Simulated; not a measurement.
# A thicker film of In2O3 (0001) from four thinner ones

In a field along its normal an insulating film takes a dipole p. Written as a length, p/(ε₀AE), it should grow by 1 − 1/ε for each ångström added.

Set-up. Plane waves with PAW datasets (the program's set soft_2), PBEsol; corundum films relaxed at a bulk in-plane lattice constant near the measured one, then held in weak fields of both signs with a dipole correction (A is the cell's area, E the outer field).

```
    run  distance between the outer atoms (Å)  p/(ε₀AE) (Å)
3 units                                 4.930         5.842
4 units                                 7.434         7.881
5 units                                 9.991         9.889
6 units                                12.404        11.818
8 units                                17.268             ?
```

**Question.** What value belongs in the row marked “?”, and how far can the other rows tell?

A least-squares line through the 4 rows shown has slope 0.7981 and intercept 1.9222; no row lies more than 0.026 Å off it. That slope means ε = 1/(1 − 0.7981) = 4.95. At 17.268 it gives 0.7981 × 17.268 + 1.9222 = 15.704 Å, beyond the rows fitted. Rounding and scatter of the rows alone allow about ±0.059 Å there.

The run itself gives 15.702 Å: a miss of −0.002 Å, or 0.0 % of the value. The length is met to within 1 %, though ε is more sensitive than the length: the two thickest films give ε = 4.96.

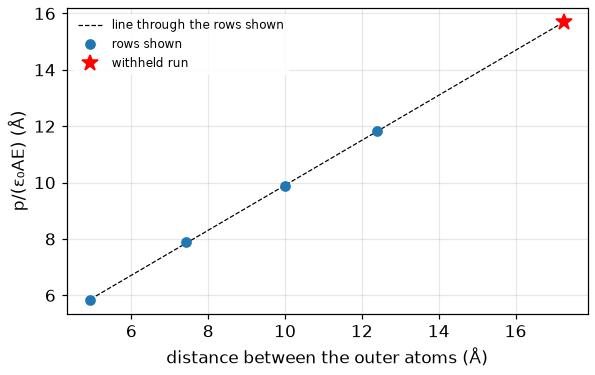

The fit and the withheld run.

**Limits.** This is the electronic response alone. A unit is one step of the cut along the normal (a plane, a pair of planes or a cell), and the layers relax along it, away from their bulk spacing where the functional's lattice constant differs from the one held.

Measured cost of this study's runs, whether or not they are used above (PBEsol, In2O3, k-mesh 6×6×1, cutoff 420 eV), all on 16 threads of Arm Neoverse V1, shared host:

| run | atoms | runs | wall time |
| --- | --- | --- | --- |
| relaxation of atoms | 15 | 3 | 27 to 30 s each |
| SCF | 15 | 3 | 5.3 to 6.6 s each |
| relaxation of atoms | 20 | 1 | 47 s |
| SCF | 20 | 3 | 9.2 to 10 s each |
| relaxation of atoms | 25 | 3 | 58 to 75 s each |
| SCF | 25 | 3 | 13 to 16 s each |
| relaxation of atoms | 30 | 3 | 86 s to 2 min each |
| SCF | 30 | 3 | 19 to 22 s each |
| relaxation of atoms | 40 | 1 | 3.4 min |
| SCF and DOS | 40 | 1 | 36 s |
| SCF | 40 | 2 | 39 s each |

[Logs are printed without paths, hosts, clocks, repeated set-up lines and the standing remarks that a program may print on its own settings, such as how far it seeks lower states.]
